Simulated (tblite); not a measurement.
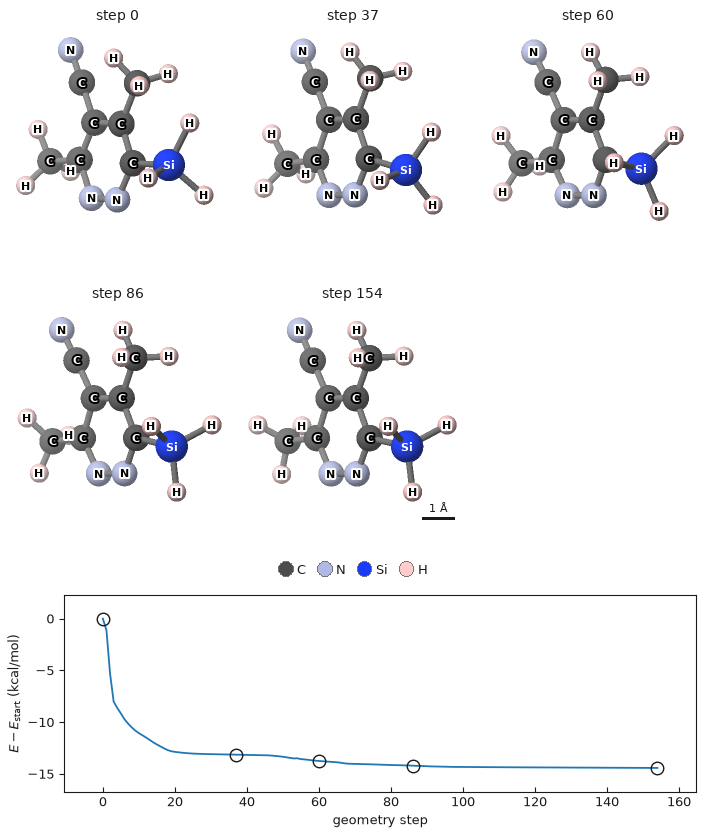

Frames of a relaxation of C7H9N3Si, marked on the history of the run. A ball-and-stick model, seen from a free direction.

The calculation used tblite, GFN2-xTB geometry optimisation, gas phase. 

What happens along the run?

After 154 geometry steps the energy has fallen by 14.4 kcal/mol. The atom that moves furthest after the best rigid fit is an H atom (1.18 Å). Largest moves by element: H 1.18 Å, N 0.21 Å, C 0.17 Å, Si 0.16 Å. Near-neighbour distances that change, for instance: C–N 1.363 → 1.317 Å, N–N 1.346 → 1.301 Å, C–C 1.371 → 1.415 Å, C–H 1.129 → 1.090 Å. Bond angles that change, for instance: N–C–Si 120.8° → 113.9°, H–Si–H 105.4° → 112.3°, Si–C–C 118.1° → 124.7°. Among other motions, torsion angles change about C–Si by about 50°, C–C by about 45°, C–C by about 30°. The run took 1.2 s on 1 thread of Arm Neoverse V2, with other jobs on the host. From step 0 to 37: an H atom moves most (0.39 Å), energy −13.1 kcal/mol. From step 37 to 60: an H atom moves most (0.56 Å), energy −0.62 kcal/mol. From step 60 to 86: H atoms move most (0.50 Å), energy −0.45 kcal/mol. From step 86 to 154: H atoms move most (0.31 Å), energy −0.22 kcal/mol.

| step | E − E(0), kcal/mol |
| --- | --- |
| 0 | 0.00 |
| 1 | -1.12 |
| 2 | -5.31 |
| 3 | -8.02 |
| 4 | -8.63 |
| 5 | -9.15 |
| 6 | -9.72 |
| 7 | -10.13 |
| 8 | -10.50 |
| 9 | -10.81 |
| 10 | -11.06 |
| 18 | -12.70 |
| 25 | -13.03 |
| 33 | -13.11 |
| 40 | -13.15 |
| 48 | -13.26 |
| 55 | -13.57 |
| 63 | -13.82 |
| 71 | -14.04 |
| 78 | -14.12 |
| 86 | -14.20 |
| 93 | -14.29 |
| 101 | -14.33 |
| 109 | -14.35 |
| 116 | -14.36 |
| 124 | -14.37 |
| 131 | -14.38 |
| 139 | -14.39 |
| 146 | -14.41 |
| 154 | -14.42 |
